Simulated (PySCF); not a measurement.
**C₆H₁₂N₂Si (SMILES C=C(C)CNC[SiH2]C#N): density, localisation and related maps**

```yaml
atoms:
  - { symbol: C, position_ang: [-2.9053, 0.2879, 1.3312] }
  - { symbol: C, position_ang: [-2.1425, 0.1104, 0.2653] }
  - { symbol: C, position_ang: [-2.4827, -0.8423, -0.8369] }
  - { symbol: C, position_ang: [-0.8454, 0.8494, 0.0827] }
  - { symbol: N, position_ang: [0.2657, -0.0937, 0.0422] }
  - { symbol: C, position_ang: [1.5586, 0.5536, -0.0843] }
  - { symbol: Si, position_ang: [2.9142, -0.7753, -0.2393] }
  - { symbol: C, position_ang: [4.5307, 0.1442, -0.4268] }
  - { symbol: N, position_ang: [5.5214, 0.7082, -0.5408] }
  - { symbol: H, position_ang: [-3.8310, -0.2467, 1.4603] }
  - { symbol: H, position_ang: [-2.6445, 0.9821, 2.1127] }
  - { symbol: H, position_ang: [-3.3446, -1.4508, -0.5777] }
  - { symbol: H, position_ang: [-1.6285, -1.4854, -1.0392] }
  - { symbol: H, position_ang: [-2.7044, -0.2884, -1.7488] }
  - { symbol: H, position_ang: [-0.8539, 1.3767, -0.8786] }
  - { symbol: H, position_ang: [-0.7207, 1.6023, 0.8804] }
  - { symbol: H, position_ang: [0.2438, -0.6591, 0.8867] }
  - { symbol: H, position_ang: [1.7655, 1.2520, 0.7465] }
  - { symbol: H, position_ang: [1.5306, 1.1625, -0.9943] }
  - { symbol: H, position_ang: [2.7314, -1.6017, -1.4309] }
  - { symbol: H, position_ang: [3.0324, -1.5690, 0.9892] }
```

Geometry: GFN2-xTB.

Method: PBE0/pcSseg-1, SCF density, gas phase, non-relativistic (PySCF).

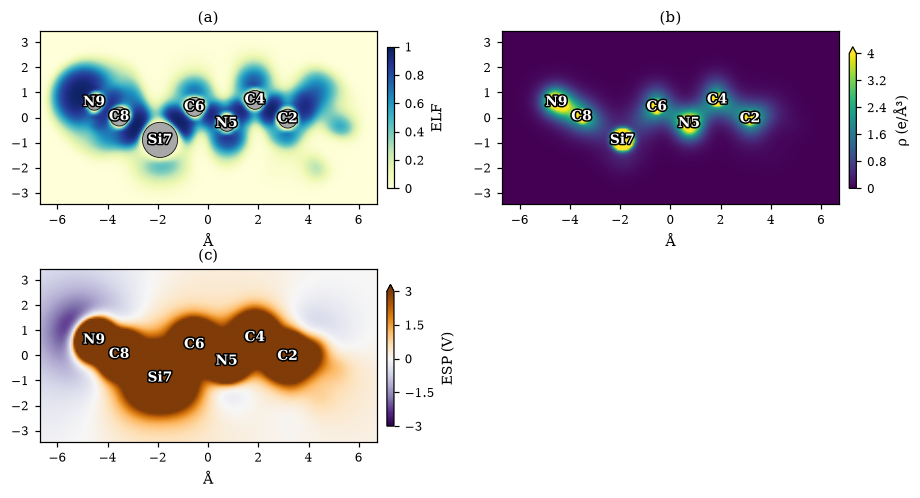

Figure 1. (a) ELF; (b) total electron density; (c) electrostatic potential on the plane of atoms C6, Si7 and C8. Grey discs cover the atomic cores in the ELF map.

Interpret the plot.

Atoms in the plane: C, N and Si. C–N (1.15 Å): ρ is about 3.6 e/Å³ halfway; the ELF peaks at about 0.85 between the atoms (a multiple bond). C–Si (1.87 Å): ρ is about 0.88 e/Å³ halfway; the ELF peaks at about 1 between the atoms, as expected for a covalent bond. C–C (1.50 Å): the density is about 1.7 e/Å³ at the midpoint; the ELF peaks at about 0.95 between the atoms, as expected for a covalent bond. The ELF also peaks beside N9, away from the bonds: lone-pair regions. In this plane, outside the dense part of the molecule, the potential is most negative (−2.2 V) near N9.

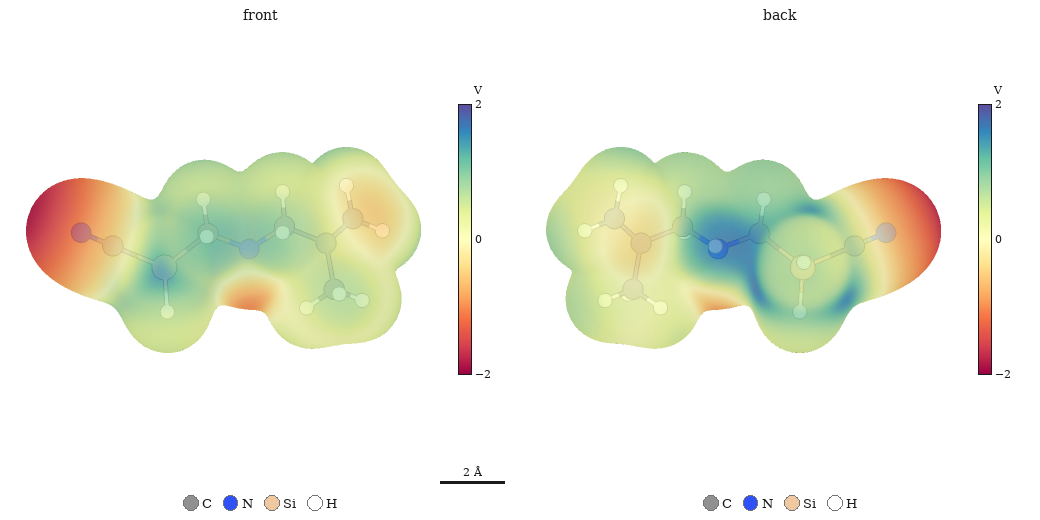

Figure 2. The molecular electrostatic potential painted on the density surface at 0.002 e/bohr³, seen from the front and from behind; the colour scale runs from red (negative) to blue (positive).

Where is the surface potential most negative and most positive?

The most negative region (about −1.8 V) lies over N9, the most positive (about +1.7 V) over Si7 and H17. N9 is a likely acceptor of a hydrogen bond.

How polar is the molecule by this calculation?

Its dipole moment is 3.82 D.

Cost: the PBE0/pcSseg-1 NMR shielding run behind this (21 atoms in its input) took 60 s (wall time) on one thread of Arm Neoverse V1, with a peak memory of 0.98 GiB. The host was shared, so the time is rough.
